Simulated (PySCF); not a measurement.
## CO: EPR calculation

CO, multiplicity 3, computed with UKS PBE0, pcH-2 on C O, non-relativistic, mean-field spin-orbit, GIAO (PySCF 2.14.0).

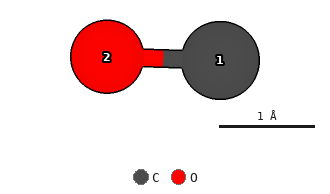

The structure as given in the input (ball-and-stick view, seen at a tilt; atoms are numbered from 1 in the order of the input).

Results in brief

| quantity | value |
| --- | --- |
| outcome | converged |
| total energy | −113.023681 hartree |
| ⟨S²⟩ | 2.017 |
| isotropic g | 1.9795 |
| hardware | 2 threads of Intel Xeon @ 2.70GHz, 189 GiB of memory available, shared host |
| wall time | 16 s (CPU time 22 s) |
| peak memory | 0.33 GiB |

Notes on the run: orbitally degenerate or nearly so: second-order g, spin-orbit hyperfine and D do not apply.

Input
```
{"job": {"kind": "epr", "xc": "PBE0", "basis": "pcH-2"}, "charge": 0, "multiplicity": 3}
C     -0.000000     0.000000    -0.001990
O      0.000000    -0.000000     1.193540
```

The first line tells a small driver script what to run in PySCF; the rest is the geometry in Å.

What the program printed
```
UKS, coarse grid
  cycle   1  E = -112.91441134  |g| = 5.04e-01
  cycle   2  E = -112.13736581  |g| = 1.48e+00
  cycle   3  E = -113.02196007  |g| = 3.72e-02
  cycle   4  E = -113.02329165  |g| = 1.47e-02
  cycle   5  E = -113.02353176  |g| = 7.00e-03
  cycle   6  E = -113.02362666  |g| = 3.68e-03
  cycle   7  E = -113.02366870  |g| = 1.39e-03
  cycle   8  E = -113.02367474  |g| = 5.12e-04
UKS, final grid
  cycle   1  E = -113.02368101  |g| = 7.33e-04
  cycle   2  E = -113.02368030  |g| = 1.67e-03
  cycle   3  E = -113.02368132  |g| = 1.20e-04
  cycle   4  E = -113.02368138  |g| = 3.14e-05
  cycle   5  E = -113.02368138  |g| = 1.57e-05
internal stability: stable
E = -113.02368138 Eh   <S^2> = 2.0172 (exact 2.0000)
g shifts (ppm)      1          2          3
  rmc          -191       -191       -191
  gc             34         14         33
  oz_so      -66791      -1346        278
  total      -66948      -1523        120
hyperfine (MHz)  atom isotope    a_iso     a_fc   dipolar eigenvalues
    0   13C     652.84     652.84    -57.21      7.36     49.85
    1   17O       2.61       2.61    -46.34    -12.04     58.38
zero-field splitting (cm-1)  D = -2.7322  E = -0.4534  (spin-spin 0.7387, spin-orbit -2.6810)
```

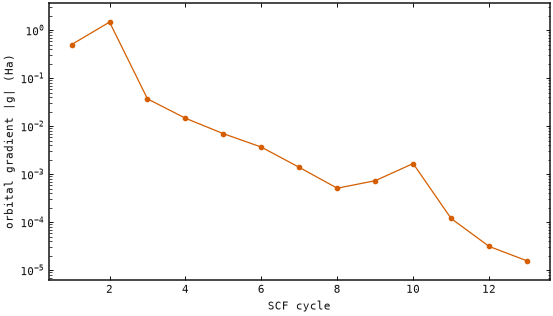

Convergence of the self-consistent field: orbital gradient |g| against the SCF cycle. All cycles printed in the log are drawn one after another.
